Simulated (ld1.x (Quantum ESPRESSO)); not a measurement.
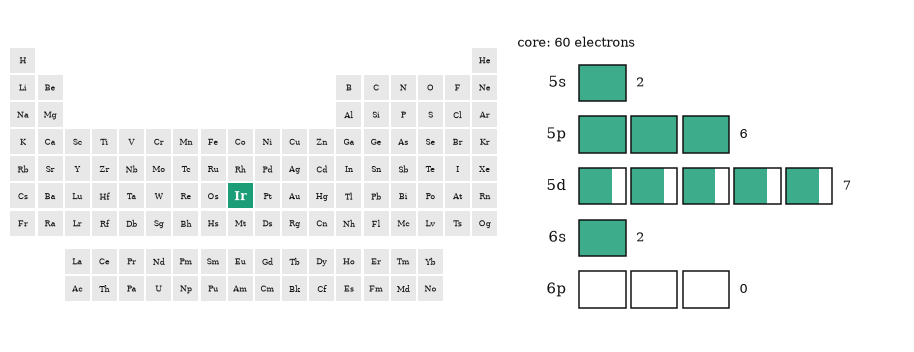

Left, the place of iridium in the periodic table; right, the valence shells of the reference configuration: a box for each of the 2l + 1 orbitals, shaded by the share of the shell that is filled, with the electron count at the right.

**Run report: Ir, pseudopotential generation (part 1 of 2)**

- system: iridium (Ir, Z = 77), core [Kr] 4d10 4f14, reference valence 5s2 5p6 5d7 6s2 6p0, valence charge 17.
- method: TM semilocal potential, LDA (PZ), scalar-relativistic, made with ld1.x (Quantum ESPRESSO) 7.5

**The program's output**
```
     Program LD1 v.7.5
     --------------------------- All-electron run ----------------------------

     Ir
     scalar relativistic calculation

     atomic number is 77.00
     dft =PZ   lsd =0 sic =0 latt =0  beta=0.20 tr2=1.0E-14
     Exchange-correlation= PZ
                           (   1   1   0   0   0   0   0)
     mesh =1277 r(mesh) = 100.10249 a.u. xmin = -7.00 dx = 0.01250
     1 Ry =  13.60569312 eV, c = 137.03599908

     n l     nl                  e(Ry)          e(Ha)          e(eV)
     1 0     1S 1( 2.00)     -5591.5143     -2795.7572    -76076.4280
     2 0     2S 1( 2.00)      -978.2370      -489.1185    -13309.5924
     2 1     2P 1( 6.00)      -850.1032      -425.0516    -11566.2427
     3 0     3S 1( 2.00)      -228.7729      -114.3865     -3112.6142
     3 1     3P 1( 6.00)      -191.3152       -95.6576     -2602.9756
     4 0     4S 1( 2.00)       -48.7551       -24.3775      -663.3464
     4 1     4P 1( 6.00)       -36.4667       -18.2333      -496.1544
     3 2     3D 1(10.00)      -150.0340       -75.0170     -2041.3163
     5 0     5S 1( 2.00)        -7.2248        -3.6124       -98.2978
     5 1     5P 1( 6.00)        -4.0368        -2.0184       -54.9232
     4 2     4D 1(10.00)       -21.3790       -10.6895      -290.8762
     4 3     4F 1(14.00)        -4.5971        -2.2986       -62.5469
     5 2     5D 1( 7.00)        -0.5407        -0.2703        -7.3563
     6 0     6S 1( 2.00)        -0.4845        -0.2422        -6.5917
     6 1     6P 1( 0.00)        -0.0993        -0.0497        -1.3515

     final scf error:  1.0E-15 reached in  27 iterations

     Etot =  -35635.003759 Ry,  -17817.501879 Ha, -484838.925575 eV

     Ekin =   39618.148403 Ry,   19809.074201 Ha,  539032.369272 eV
     Encl =  -88452.436382 Ry,  -44226.218191 Ha,-1203456.705395 eV
     Eh   =   13871.316067 Ry,    6935.658033 Ha,  188728.869613 eV
     Exc  =    -672.031846 Ry,    -336.015923 Ha,   -9143.459065 eV

     normalization and overlap integrals

     s(1S/1S) =  1.000000  <r> =   0.0174  <r2> =    0.0004  r(max) =   0.0108
     s(2S/2S) =  1.000000  <r> =   0.0736  <r2> =    0.0064  r(max) =   0.0620
     s(2P/2P) =  1.000000  <r> =   0.0663  <r2> =    0.0054  r(max) =   0.0514
     s(3S/3S) =  1.000000  <r> =   0.1906  <r2> =    0.0415  r(max) =   0.1749
     s(3P/3P) =  1.000000  <r> =   0.1914  <r2> =    0.0425  r(max) =   0.1749
     s(4S/4S) =  1.000000  <r> =   0.4236  <r2> =    0.2025  r(max) =   0.3990
     s(4P/4P) =  1.000000  <r> =   0.4508  <r2> =    0.2311  r(max) =   0.4195
     s(3D/3D) =  1.000000  <r> =   0.1733  <r2> =    0.0352  r(max) =   0.1414
     s(5S/5S) =  1.000000  <r> =   0.9766  <r2> =    1.0709  r(max) =   0.8880
     s(5P/5P) =  1.000000  <r> =   1.1329  <r2> =    1.4540  r(max) =   1.0062
     s(4D/4D) =  1.000000  <r> =   0.4787  <r2> =    0.2651  r(max) =   0.4247
     s(4F/4F) =  1.000000  <r> =   0.5352  <r2> =    0.3510  r(max) =   0.3940
     s(5D/5D) =  1.000000  <r> =   1.7212  <r2> =    3.5727  r(max) =   1.3083
     s(6S/6S) =  1.000000  <r> =   2.8819  <r2> =    9.5116  r(max) =   2.3838
     s(6P/6P) =  1.000000  <r> =   4.4658  <r2> =   23.6393  r(max) =   3.4253

     ------------------------ End of All-electron run ------------------------

     --------------------- Generating NC pseudopotential ---------------------

      Generating local pot.: lloc=2, matching radius rcloc =   1.5000

      Wfc   5S  rcut= 1.501  Using Troullier-Martins method

      Wfc   5P  rcut= 1.058  Using Troullier-Martins method

     ------------------- End of pseudopotential generation -------------------

     --------------------------- All-electron run ----------------------------

     Ir
     scalar relativistic calculation

     atomic number is 77.00
     dft =PZ   lsd =0 sic =0 latt =0  beta=0.20 tr2=1.0E-14
     Exchange-correlation= PZ
                           (   1   1   0   0   0   0   0)
     mesh =1277 r(mesh) = 100.10249 a.u. xmin = -7.00 dx = 0.01250
     1 Ry =  13.60569312 eV, c = 137.03599908

     n l     nl                  e(Ry)          e(Ha)          e(eV)
     1 0     1S 1( 2.00)     -5591.5143     -2795.7572    -76076.4280
     2 0     2S 1( 2.00)      -978.2370      -489.1185    -13309.5924
     2 1     2P 1( 6.00)      -850.1032      -425.0516    -11566.2427
     3 0     3S 1( 2.00)      -228.7729      -114.3865     -3112.6142
     3 1     3P 1( 6.00)      -191.3152       -95.6576     -2602.9756
     4 0     4S 1( 2.00)       -48.7551       -24.3775      -663.3464
     4 1     4P 1( 6.00)       -36.4667       -18.2333      -496.1544
     3 2     3D 1(10.00)      -150.0340       -75.0170     -2041.3163
     5 0     5S 1( 2.00)        -7.2248        -3.6124       -98.2978
     5 1     5P 1( 6.00)        -4.0368        -2.0184       -54.9232
     4 2     4D 1(10.00)       -21.3790       -10.6895      -290.8762
     4 3     4F 1(14.00)        -4.5971        -2.2986       -62.5469
     5 2     5D 1( 7.00)        -0.5407        -0.2703        -7.3563
     6 0     6S 1( 2.00)        -0.4845        -0.2422        -6.5917
     6 1     6P 1( 0.00)        -0.0993        -0.0497        -1.3515

     final scf error:  1.0E-15 reached in  27 iterations

     Etot =  -35635.003759 Ry,  -17817.501879 Ha, -484838.925575 eV

     Ekin =   39618.148403 Ry,   19809.074201 Ha,  539032.369272 eV
     Encl =  -88452.436382 Ry,  -44226.218191 Ha,-1203456.705395 eV
     Eh   =   13871.316067 Ry,    6935.658033 Ha,  188728.869613 eV
     Exc  =    -672.031846 Ry,    -336.015923 Ha,   -9143.459065 eV

     normalization and overlap integrals

     s(1S/1S) =  1.000000  <r> =   0.0174  <r2> =    0.0004  r(max) =   0.0108
     s(2S/2S) =  1.000000  <r> =   0.0736  <r2> =    0.0064  r(max) =   0.0620
     s(2P/2P) =  1.000000  <r> =   0.0663  <r2> =    0.0054  r(max) =   0.0514
     s(3S/3S) =  1.000000  <r> =   0.1906  <r2> =    0.0415  r(max) =   0.1749
     s(3P/3P) =  1.000000  <r> =   0.1914  <r2> =    0.0425  r(max) =   0.1749
     s(4S/4S) =  1.000000  <r> =   0.4236  <r2> =    0.2025  r(max) =   0.3990
     s(4P/4P) =  1.000000  <r> =   0.4508  <r2> =    0.2311  r(max) =   0.4195
     s(3D/3D) =  1.000000  <r> =   0.1733  <r2> =    0.0352  r(max) =   0.1414
     s(5S/5S) =  1.000000  <r> =   0.9766  <r2> =    1.0709  r(max) =   0.8880
     s(5P/5P) =  1.000000  <r> =   1.1329  <r2> =    1.4540  r(max) =   1.0062
     s(4D/4D) =  1.000000  <r> =   0.4787  <r2> =    0.2651  r(max) =   0.4247
     s(4F/4F) =  1.000000  <r> =   0.5352  <r2> =    0.3510  r(max) =   0.3940
     s(5D/5D) =  1.000000  <r> =   1.7212  <r2> =    3.5727  r(max) =   1.3083
     s(6S/6S) =  1.000000  <r> =   2.8819  <r2> =    9.5116  r(max) =   2.3838
     s(6P/6P) =  1.000000  <r> =   4.4658  <r2> =   23.6393  r(max) =   3.4253

     ------------------------ End of All-electron run ------------------------

     Computing logarithmic derivative in   1.64866

       Warning: n=2, l=0 expected 1 nodes, found 2
       Setting wfc to zero for this iteration
       (This warning will only be printed once per wavefunction)

     Computing logarithmic derivative in   1.64866
     Computing the partial wave expansion
     R is outside the sphere for l=    0 j= 0.00
     R is outside the sphere for l=    1 j= 0.00
       no projector for channel:   2

     ---------------------- Testing the pseudopotential ----------------------

     Ir
     scalar relativistic calculation

     atomic number is 77.00   valence charge is 17.00
     dft =PZ   lsd =0 sic =0 latt =0  beta=0.20 tr2=1.0E-14
     mesh =1277 r(mesh) = 100.10249 xmin = -7.00 dx = 0.01250

     n l     nl             e AE (Ry)        e PS (Ry)    De AE-PS (Ry)
     1 0     5S   1( 2.00)       -7.22475       -7.22475       -0.00000
     2 1     5P   1( 6.00)       -4.03678       -4.03686        0.00008
     3 2     5D   1( 7.00)       -0.54068       -0.54068       -0.00000
     2 0     6S   1( 2.00)       -0.48448       -0.62899        0.14451  !
     3 1     6P   1( 0.00)       -0.09933       -0.10056        0.00123

     eps = 1.3E-15  iter = 18

     Etot =  -35635.003759 Ry,  -17817.501879 Ha, -484838.925575 eV
     Etotps =  -213.899924 Ry,    -106.949962 Ha,   -2910.256723 eV

     Ekin =      65.756904 Ry,      32.878452 Ha,     894.668260 eV
     Encl =    -435.606237 Ry,    -217.803118 Ha,   -5926.724782 eV
     Ehrt =     176.564305 Ry,      88.282153 Ha,    2402.279752 eV
     Ecxc =     -20.444630 Ry,     -10.222315 Ha,    -278.163361 eV
     Epseu=      -0.170266 Ry,      -0.085133 Ha,      -2.316593 eV

     ---------------------- End of pseudopotential test ----------------------
```

**Output of the test run (extracts)**
```
     ---------------------- Testing the pseudopotential ----------------------

     Ir
     scalar relativistic calculation

     atomic number is 77.00   valence charge is 17.00
     dft =PZ   lsd =0 sic =0 latt =0  beta=0.20 tr2=1.0E-14
     mesh =1277 r(mesh) = 100.10249 xmin = -7.00 dx = 0.01250

     n l     nl             e AE (Ry)        e PS (Ry)    De AE-PS (Ry)
     1 0     5S   1( 2.00)       -7.22475       -7.22475       -0.00000
     2 1     5P   1( 6.00)       -4.03678       -4.03686        0.00008
     3 2     5D   1( 7.00)       -0.54068       -0.54068       -0.00000
     2 0     6S   1( 2.00)       -0.48448       -0.62899        0.14451  !
     3 1     6P   1( 0.00)       -0.09933       -0.10056        0.00123

     eps = 7.9E-15  iter = 24

     Etot =  -35635.003759 Ry,  -17817.501879 Ha, -484838.925575 eV
     Etotps =  -213.899925 Ry,    -106.949962 Ha,   -2910.256737 eV

     Ekin =      65.756904 Ry,      32.878452 Ha,     894.668256 eV
     Encl =    -435.606238 Ry,    -217.803119 Ha,   -5926.724803 eV
     Ehrt =     176.564306 Ry,      88.282153 Ha,    2402.279768 eV
     Ecxc =     -20.444630 Ry,     -10.222315 Ha,    -278.163363 eV
     Epseu=      -0.170267 Ry,      -0.085133 Ha,      -2.316595 eV

     ---------------------- End of pseudopotential test ----------------------

     ---------------------- Testing the pseudopotential ----------------------

     Ir
     scalar relativistic calculation

     atomic number is 77.00   valence charge is 17.00
     dft =PZ   lsd =0 sic =0 latt =0  beta=0.20 tr2=1.0E-14
     mesh =1277 r(mesh) = 100.10249 xmin = -7.00 dx = 0.01250

     n l     nl             e AE (Ry)        e PS (Ry)    De AE-PS (Ry)
     1 0     5S   1( 2.00)       -7.84070       -7.91853        0.07783  !
     2 1     5P   1( 6.00)       -4.65415       -4.72400        0.06985  !
     3 2     5D   1( 7.00)       -1.14548       -1.20048        0.05500  !
     2 0     6S   1( 1.00)       -1.02283       -1.23250        0.20967  !
     3 1     6P   1( 0.00)       -0.54569       -0.56880        0.02312  !

     eps = 4.3E-15  iter = 16

     Etot =  -35634.255176 Ry,  -17817.127588 Ha, -484828.740597 eV
     Etotps =  -212.974762 Ry,    -106.487381 Ha,   -2897.669248 eV
     dEtot_ae =       0.748582 Ry
     dEtot_ps =       0.925163 Ry,   Delta E=      -0.176581 Ry

     Ekin =      65.562534 Ry,      32.781267 Ha,     892.023723 eV
     Encl =    -423.833988 Ry,    -211.916994 Ha,   -5766.555173 eV
     Ehrt =     165.380638 Ry,      82.690319 Ha,    2250.118205 eV
     Ecxc =     -19.932272 Ry,      -9.966136 Ha,    -271.192379 eV
     Epseu=      -0.151674 Ry,      -0.075837 Ha,      -2.063625 eV

     ---------------------- End of pseudopotential test ----------------------

     ---------------------- Testing the pseudopotential ----------------------

     Ir
     scalar relativistic calculation

     atomic number is 77.00   valence charge is 17.00
     dft =PZ   lsd =0 sic =0 latt =0  beta=0.20 tr2=1.0E-14
     mesh =1277 r(mesh) = 100.10249 xmin = -7.00 dx = 0.01250

     n l     nl             e AE (Ry)        e PS (Ry)    De AE-PS (Ry)
     1 0     5S   1( 2.00)       -8.53209       -8.70499        0.17289  !
     2 1     5P   1( 6.00)       -5.34561       -5.49878        0.15317  !
     3 2     5D   1( 7.00)       -1.81603       -1.93519        0.11916  !
     2 0     6S   1( 0.00)       -1.60789       -1.89608        0.28819  !
     3 1     6P   1( 0.00)       -1.04838       -1.10442        0.05604  !

     eps = 4.7E-15  iter = 19

     Etot =  -35632.943230 Ry,  -17816.471615 Ha, -484810.890654 eV
     Etotps =  -211.414979 Ry,    -105.707489 Ha,   -2876.447321 eV
     dEtot_ae =       2.060529 Ry
     dEtot_ps =       2.484946 Ry,   Delta E=      -0.424418 Ry

     Ekin =      64.997702 Ry,      32.498851 Ha,     884.338786 eV
     Encl =    -410.445121 Ry,    -205.222560 Ha,   -5584.390360 eV
     Ehrt =     153.515183 Ry,      76.757592 Ha,    2088.680473 eV
     Ecxc =     -19.360010 Ry,      -9.680005 Ha,    -263.406354 eV
     Epseu=      -0.122733 Ry,      -0.061366 Ha,      -1.669866 eV

     ---------------------- End of pseudopotential test ----------------------

     ---------------------- Testing the pseudopotential ----------------------

     Ir
     scalar relativistic calculation

     atomic number is 77.00   valence charge is 17.00
     dft =PZ   lsd =0 sic =0 latt =0  beta=0.20 tr2=1.0E-14
     mesh =1277 r(mesh) = 100.10249 xmin = -7.00 dx = 0.01250

     n l     nl             e AE (Ry)        e PS (Ry)    De AE-PS (Ry)
     1 0     5S   1( 2.00)       -9.55181       -9.74681        0.19500  !
     2 1     5P   1( 6.00)       -6.34629       -6.51983        0.17354  !
     3 2     5D   1( 6.00)       -2.73329       -2.87190        0.13861  !
     2 0     6S   1( 0.00)       -2.33844       -2.70166        0.36322  !
     3 1     6P   1( 0.00)       -1.67704       -1.74878        0.07174  !

     eps = 9.2E-15  iter = 14

     Etot =  -35630.676361 Ry,  -17815.338181 Ha, -484780.048339 eV
     Etotps =  -209.018478 Ry,    -104.509239 Ha,   -2843.841272 eV
     dEtot_ae =       4.327397 Ry
     dEtot_ps =       4.881447 Ry,   Delta E=      -0.554050 Ry

     Ekin =      62.787279 Ry,      31.393640 Ha,     854.264451 eV
     Encl =    -392.257782 Ry,    -196.128891 Ha,   -5336.939012 eV
     Ehrt =     138.915648 Ry,      69.457824 Ha,    1890.043674 eV
     Ecxc =     -18.367410 Ry,      -9.183705 Ha,    -249.901350 eV
     Epseu=      -0.096212 Ry,      -0.048106 Ha,      -1.309035 eV

     ---------------------- End of pseudopotential test ----------------------

     ---------------------- Testing the pseudopotential ----------------------

     Ir
     scalar relativistic calculation

     atomic number is 77.00   valence charge is 17.00
     dft =PZ   lsd =0 sic =0 latt =0  beta=0.20 tr2=1.0E-14
     mesh =1277 r(mesh) = 100.10249 xmin = -7.00 dx = 0.01250

     n l     nl             e AE (Ry)        e PS (Ry)    De AE-PS (Ry)
     1 0     5S   1( 2.00)       -7.12948       -7.16227        0.03279  !
     2 1     5P   1( 6.00)       -3.94723       -3.97493        0.02770  !
     3 2     5D   1( 7.50)       -0.47586       -0.49514        0.01928  !
     2 0     6S   1( 1.50)       -0.45629       -0.60515        0.14886  !
     3 1     6P   1( 0.00)       -0.08753       -0.09363        0.00610  !

     eps = 7.6E-15  iter = 23

     Etot =  -35635.022705 Ry,  -17817.511353 Ha, -484839.183361 eV
     Etotps =  -213.850293 Ry,    -106.925147 Ha,   -2909.581467 eV
     dEtot_ae =      -0.018947 Ry
     dEtot_ps =       0.049631 Ry,   Delta E=      -0.068578 Ry

     Ekin =      66.216470 Ry,      33.108235 Ha,     900.920977 eV
     Encl =    -436.812467 Ry,    -218.406233 Ha,   -5943.136375 eV
     Ehrt =     177.470522 Ry,      88.735261 Ha,    2414.609466 eV
     Ecxc =     -20.562653 Ry,     -10.281327 Ha,    -279.769147 eV
     Epseu=      -0.162166 Ry,      -0.081083 Ha,      -2.206387 eV

     ---------------------- End of pseudopotential test ----------------------

     ---------------------- Testing the pseudopotential ----------------------

     Ir
     scalar relativistic calculation

     atomic number is 77.00   valence charge is 17.00
     dft =PZ   lsd =0 sic =0 latt =0  beta=0.20 tr2=1.0E-14
     mesh =1277 r(mesh) = 100.10249 xmin = -7.00 dx = 0.01250

     n l     nl             e AE (Ry)        e PS (Ry)    De AE-PS (Ry)
     1 0     5S   1( 2.00)       -7.36309       -7.42976        0.06667  !
     2 1     5P   1( 6.00)       -4.17550       -4.23381        0.05831  !
     3 2     5D   1( 7.00)       -0.67000       -0.71353        0.04353  !
     2 0     6S   1( 1.00)       -0.58017       -0.76666        0.18649  !
     3 1     6P   1( 1.00)       -0.16860       -0.18766        0.01906  !

     eps = 9.5E-15  iter = 22

     Etot =  -35634.606251 Ry,  -17817.303125 Ha, -484833.517204 eV
     Etotps =  -213.347838 Ry,    -106.673919 Ha,   -2902.745218 eV
     dEtot_ae =       0.397508 Ry
     dEtot_ps =       0.552086 Ry,   Delta E=      -0.154579 Ry

     Ekin =      65.725745 Ry,      32.862873 Ha,     894.244319 eV
     Encl =    -432.147548 Ry,    -216.073774 Ha,   -5879.666923 eV
     Ehrt =     173.446246 Ry,      86.723123 Ha,    2359.856398 eV
     Ecxc =     -20.223014 Ry,     -10.111507 Ha,    -275.148122 eV
     Epseu=      -0.149268 Ry,      -0.074634 Ha,      -2.030890 eV

     ---------------------- End of pseudopotential test ----------------------

     ---------------------- Testing the pseudopotential ----------------------

     Ir
     scalar relativistic calculation

     atomic number is 77.00   valence charge is 17.00
     dft =PZ   lsd =0 sic =0 latt =0  beta=0.20 tr2=1.0E-14
     mesh =1277 r(mesh) = 100.10249 xmin = -7.00 dx = 0.01250

     n l     nl             e AE (Ry)        e PS (Ry)    De AE-PS (Ry)
     1 0     5S   1( 2.00)       -7.04000       -7.10236        0.06235  !
     2 1     5P   1( 6.00)       -3.86289       -3.91556        0.05266  !
     3 2     5D   1( 8.00)       -0.41511       -0.45178        0.03667  !
     2 0     6S   1( 1.00)       -0.42929       -0.58229        0.15300  !
     3 1     6P   1( 0.00)       -0.07621       -0.08713        0.01091  !

     eps = 9.6E-15  iter = 21

     Etot =  -35635.024064 Ry,  -17817.512032 Ha, -484839.201844 eV
     Etotps =  -213.790102 Ry,    -106.895051 Ha,   -2908.762525 eV
     dEtot_ae =      -0.020305 Ry
     dEtot_ps =       0.109823 Ry,   Delta E=      -0.130128 Ry

     Ekin =      66.656973 Ry,      33.328487 Ha,     906.914325 eV
     Encl =    -437.963114 Ry,    -218.981557 Ha,   -5958.791731 eV
     Ehrt =     178.347921 Ry,      89.173960 Ha,    2426.547080 eV
     Ecxc =     -20.677364 Ry,     -10.338682 Ha,    -281.329875 eV
     Epseu=      -0.154518 Ry,      -0.077259 Ha,      -2.102324 eV

     ---------------------- End of pseudopotential test ----------------------

     ---------------------- Testing the pseudopotential ----------------------

     Ir
     scalar relativistic calculation

     atomic number is 77.00   valence charge is 17.00
     dft =PZ   lsd =0 sic =0 latt =0  beta=0.20 tr2=1.0E-14
     mesh =1277 r(mesh) = 100.10249 xmin = -7.00 dx = 0.01250

     n l     nl             e AE (Ry)        e PS (Ry)    De AE-PS (Ry)
     1 0     5S   1( 2.00)       -8.06868       -8.06680       -0.00188
     2 1     5P   1( 6.00)       -4.86766       -4.87052        0.00286
     3 2     5D   1( 6.00)       -1.30504       -1.31294        0.00790  !
     2 0     6S   1( 2.00)       -1.09892       -1.29662        0.19770  !
     3 1     6P   1( 0.00)       -0.59166       -0.59944        0.00778  !

     eps = 5.0E-16  iter = 16

     Etot =  -35634.091382 Ry,  -17817.045691 Ha, -484826.512054 eV
     Etotps =  -212.982905 Ry,    -106.491452 Ha,   -2897.780041 eV
     dEtot_ae =       0.912377 Ry
     dEtot_ps =       0.917020 Ry,   Delta E=      -0.004643 Ry

     Ekin =      64.504302 Ry,      32.252151 Ha,     877.625737 eV
     Encl =    -420.958885 Ry,    -210.479443 Ha,   -5727.437413 eV
     Ehrt =     163.286240 Ry,      81.643120 Ha,    2221.622471 eV
     Ecxc =     -19.645626 Ry,      -9.822813 Ha,    -267.292364 eV
     Epseu=      -0.168934 Ry,      -0.084467 Ha,      -2.298471 eV

     ---------------------- End of pseudopotential test ----------------------
```

(Continued in part 2.) Outcome of the run: generated; the pseudo-atom misses its reference levels by up to 1.97 eV (6s, which has no pseudo-wave of its own); ld1.x warns of wrong node counts.

The run behind this took 5.9 s of wall time on one thread (processor not recorded).
